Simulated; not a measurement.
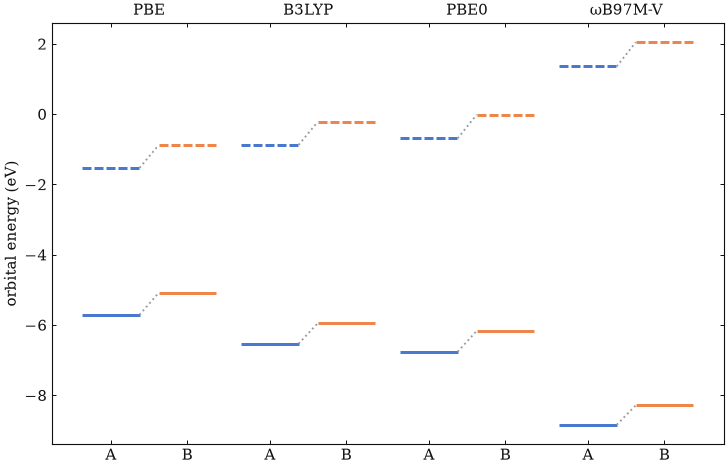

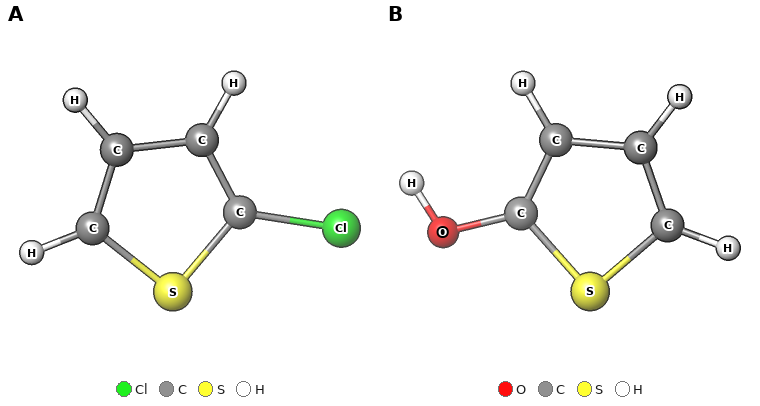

One change: A, C₄H₃ClS (SMILES Clc1cccs1), becomes B, C₄H₄OS (SMILES Oc1cccs1). Cl on C is replaced by OH. HOMO (solid) and LUMO (dashed) computed in def2-TZVPP at PBE0-D4/def2-TZVP geometries, both minima by their frequencies, gas phase. Empty levels above zero depend strongly on the basis.

### What does the change do to HOMO and LUMO?

PBE: the HOMO rises by 0.62 eV, the LUMO rises by 0.65 eV, and the separation goes from 4.18 to 4.20 eV. B3LYP: the HOMO rises by 0.58 eV, the LUMO rises by 0.65 eV, and the separation goes from 5.66 to 5.73 eV. PBE0: the HOMO rises by 0.59 eV, the LUMO rises by 0.68 eV, and the separation goes from 6.07 to 6.15 eV. ωB97M-V: the HOMO rises by 0.55 eV, the LUMO rises by 0.69 eV, and the separation goes from 10.20 to 10.33 eV.

### Do the functionals agree on the effect?

They agree on the direction for both levels; the HOMO shift lies between 0.55 and 0.62 eV and the LUMO shift between 0.65 and 0.69 eV, while the separations themselves differ by up to 6.1 eV between functionals.
